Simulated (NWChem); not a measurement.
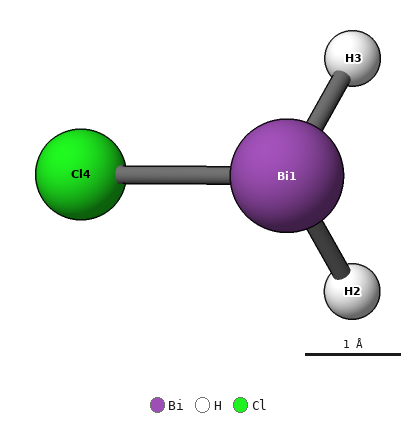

*The structure as given in the input (ball-and-stick view, seen at a tilt; atoms are numbered from 1 in the order of the input). Sticks mark near contacts.*

## Single-point calculation, with input and output: BiH$_{2}$Cl

System: BiH$_{2}$Cl, SMILES [H][Bi]([H])[Cl].
Method: CCSD/def2-SVP, RHF, core potentials def2-SVP (NWChem 7.3.0).

The geometry comes from this level: GFN2-xTB.

### The input
```
start a
title "BiH2Cl"
memory stack 880 mb heap 220 mb global 1100 mb

geometry units angstrom noautosym nocenter noautoz
   Bi       0.073780       0.140840       0.857770
   H        1.514100       0.135430      -0.172530
   H       -0.588940       1.398780      -0.196480
   Cl      -0.998940      -1.675050      -0.488760
end

basis spherical bse
   * library def2-SVP
end

ecp bse
   Bi library def2-SVP
end

scf
   thresh 1e-08
   maxiter 80
   print low
end

ccsd
   freeze core 9
   maxiter 60
end

task ccsd energy
```

Launch command:
```bash
nwchem a.nw > a.out
```

### Output
```
Northwest Computational Chemistry Package (NWChem) 7.3.0
             --------------------------------------------------------

           Job information
           ---------------

    nwchem branch   = 7.3.0
    use scalapack   = T
    input           = a.nw
    prefix          = a.
    data base       = ./a.db
    status          = startup
    nproc           =        1

           Memory information
           ------------------

    heap     =     28835834 doubles =      220.0 Mbytes
    stack    =    115343359 doubles =      880.0 Mbytes
    global   =    144179200 doubles =     1100.0 Mbytes (distinct from heap & stack)
    total    =    288358393 doubles =     2200.0 Mbytes
    verify   = yes
    hardfail = no

           Directory information
           ---------------------

  0 permanent = .
  0 scratch   = .

                                NWChem Input Module
                                -------------------

                                      BiH2Cl
                                      ------

 Scaling coordinates for geometry "geometry" by  1.889725989
 (inverse scale =  0.529177249)

                             Geometry "geometry" -> ""
                             -------------------------

 Output coordinates in angstroms (scale by  1.889725989 to convert to a.u.)

  No.       Tag          Charge          X              Y              Z
 ---- ---------------- ---------- -------------- -------------- --------------
    1 Bi                  83.0000     0.07378000     0.14084000     0.85777000
    2 H                    1.0000     1.51410000     0.13543000    -0.17253000
    3 H                    1.0000    -0.58894000     1.39878000    -0.19648000
    4 Cl                  17.0000    -0.99894000    -1.67505000    -0.48876000

      Atomic Mass
      -----------

      Bi               208.980400
      H                  1.007825
      Cl                34.968850

 Effective nuclear repulsion energy (a.u.)     354.0065496462

            Nuclear Dipole moment (a.u.)
            ----------------------------
        X                 Y               Z
 ---------------- ---------------- ----------------
   -18.7707994226   -28.8219495997   118.1399618335

            XYZ format geometry
            -------------------
     4
 geometry
 Bi                    0.07378000     0.14084000     0.85777000
 H                     1.51410000     0.13543000    -0.17253000
 H                    -0.58894000     1.39878000    -0.19648000
 Cl                   -0.99894000    -1.67505000    -0.48876000

 ==============================================================================
                                internuclear distances
 ------------------------------------------------------------------------------
       center one      |      center two      | atomic units |  angstroms
 ------------------------------------------------------------------------------
    2 H                |   1 Bi               |     3.34651  |     1.77089
    3 H                |   1 Bi               |     3.34490  |     1.77004
    4 Cl               |   1 Bi               |     4.72859  |     2.50226
 ------------------------------------------------------------------------------
                         number of included internuclear distances:          3
 ==============================================================================

 ==============================================================================
                                 internuclear angles
 ------------------------------------------------------------------------------
        center 1       |       center 2       |       center 3       |  degrees
 ------------------------------------------------------------------------------
    2 H                |   1 Bi               |   3 H                |    87.72
    2 H                |   1 Bi               |   4 Cl               |    91.91
    3 H                |   1 Bi               |   4 Cl               |    91.99
 ------------------------------------------------------------------------------
                            number of included internuclear angles:          3
 ==============================================================================

 Summary of "ao basis" -> "" (spherical)
 ------------------------------------------------------------------------------
       Tag                 Description            Shells   Functions and Types
 ---------------- ------------------------------  ------  ---------------------
 *                          def2-SVP                  on all atoms

                 ECP       "ecp basis" -> "" (cartesian)
                -----
  [basis functions not shown]

                      Basis "ao basis" -> "ao basis" (spherical)
                      -----
  [basis functions not shown]

 Summary of "ao basis" -> "ao basis" (spherical)
 ------------------------------------------------------------------------------
       Tag                 Description            Shells   Functions and Types
 ---------------- ------------------------------  ------  ---------------------
 Bi                         def2-SVP                10       26   4s4p2d
 H                          def2-SVP                 3        5   2s1p
 Cl                         def2-SVP                 8       18   4s3p1d

                                 NWChem SCF Module
                                 -----------------

                                      BiH2Cl

  ao basis        = "ao basis"
  functions       =    54
  atoms           =     4
  closed shells   =    21
  open shells     =     0
  charge          =   0.00
  wavefunction    = RHF
  input vectors   = atomic
  output vectors  = ./a.movecs
  use symmetry    = F
  symmetry adapt  = F

 Forming initial guess at       0.0s

 Starting SCF solution at       0.3s

       Final RHF  results
       ------------------

         Total SCF energy =   -674.074728609501
      One-electron energy =  -1213.739164848142
      Two-electron energy =    437.233730571044
 Nuclear repulsion energy =    102.430705667596

        Time for solution =      4.6s

                   Four-Index Transformation
                   -------------------------
          Number of basis functions:             54
          Number of shells:                      24
          Number of occupied orbitals:           21
          Number of occ. correlated orbitals:    12
          Block length:                          16
          Superscript MO index range:     10 -   21
          Subscript MO index range:       10 -   54
          MO coefficients read from:  ./a.movecs
          Number of operator matrices in core:  156
          Half-transformed integrals produced

     Pass:    1     Index range:   10  -   21     Time:      0.73
 ------------------------------------------
 MP2 Energy (coupled cluster initial guess)
 ------------------------------------------
 Reference energy:           -674.074728609501335
 MP2 Corr. energy:             -0.253872129025835
 Total MP2 energy:           -674.328600738527143

 ****************************************************************************
              the segmented parallel ccsd program:    1 nodes
 ****************************************************************************

 level of theory    ccsd
 number of core         9
 number of occupied    12
 number of virtual     33
 number of deleted      0
 total functions       54
 number of shells      24
 basis label          566

   ***** ccsd parameters *****
   iprt   =     0
   convi  =  0.100E-05
   maxit  =    60
   mxvec  =     5
 memory            144166876
  Using  1 OpenMP thread(s) in CCSD
  Failed reading restart vector from ./a.t2
  Using MP2 initial guess vector

 iter     correlation     delta       rms       T2     Non-T2      Main
             energy      energy      error      ampl     ampl      Block
                                                time     time      time
   1     -0.2750610099 -2.751D-01  1.152D-01     0.91     0.00     0.86
   2     -0.2819461879 -6.885D-03  6.556D-02     0.88     0.00     0.83
   3     -0.2842645205 -2.318D-03  7.606D-03     1.01     0.00     0.96
   4     -0.2851375464 -8.730D-04  2.161D-03     0.96     0.00     0.90
   5     -0.2852559489 -1.184D-04  6.982D-04     1.38     0.00     1.32
   6     -0.2852469203  9.029D-06  4.613D-04     1.02     0.00     0.97
   7     -0.2852461637  7.566D-07  2.268D-04     1.07     0.00     1.00
   8     -0.2852428724  3.291D-06  1.748D-04     1.24     0.00     1.17
   9     -0.2852448439 -1.972D-06  4.452D-05     1.33     0.00     1.28
  10     -0.2852454338 -5.899D-07  1.204D-05     1.29     0.00     1.23
  11     -0.2852457636 -3.298D-07  4.018D-06     0.97     0.00     0.93
  12     -0.2852458252 -6.160D-08  8.950D-07     0.98     0.00     0.93
                  *************converged*************

 -----------
 CCSD Energy
 -----------
 Reference energy:            -674.074728609501335
 CCSD corr. energy:             -0.285245825230375
 Total CCSD energy:           -674.359974434731726

 --------------------------------
 Spin Component Scaled (SCS) CCSD
 --------------------------------
 Same spin contribution:                 -0.061178648146010
 Same spin scaling factor:                1.130000000000000
 Opposite spin contribution:             -0.224067177084365
 Opposite spin scaling fact.:             1.270000000000000
 SCS-CCSD correlation energy:            -0.353697187302134
 Total SCS-CCSD energy:                -674.428425796803481

 routine      calls  cpu(0)   cpu-min  cpu-ave  cpu-max   i/o
 aoccsd          1     0.01     0.01     0.01     0.01    0.00
 iterdrv         1     0.01     0.01     0.01     0.01    0.00
 pampt          12     0.04     0.04     0.04     0.04    0.00
 t2pm           12     0.07     0.07     0.07     0.07    0.00
 sxy            12     0.12     0.12     0.12     0.12    0.00
 ints      1068096     9.75     9.75     9.75     9.75    0.00
 t2eri        3600     1.80     1.80     1.80     1.80    0.00
 idx2         3600     0.51     0.51     0.51     0.51    0.00
 idx34          12     0.06     0.06     0.06     0.06    0.00
 ht2pm          12     0.11     0.11     0.11     0.11    0.00
 itm            12     0.45     0.45     0.45     0.45    0.00
 pdiis          12     0.01     0.01     0.01     0.01    0.00
 Total                12.92    12.92    12.92    12.92    0.00

 Task  times  cpu:       18.7s     wall:       18.7s
 Total times  cpu:       18.7s     wall:       18.7s
```

### Key numbers

```json
{"quantity": "outcome", "value": "converged"}
{"quantity": "total energy", "value": "−674.359974 hartree"}
{"quantity": "SCF energy", "value": "−674.074729 hartree"}
{"quantity": "MP2 energy", "value": "−674.328601 hartree"}
{"quantity": "correlation energy", "value": "−0.285246 hartree"}
{"quantity": "basis functions", "value": "54"}
{"quantity": "hardware", "value": "1 thread of Intel Xeon (Granite Rapids), 16 GiB of memory available, shared host"}
{"quantity": "wall time", "value": "20 s"}
{"quantity": "peak memory", "value": "0.13 GiB"}
```
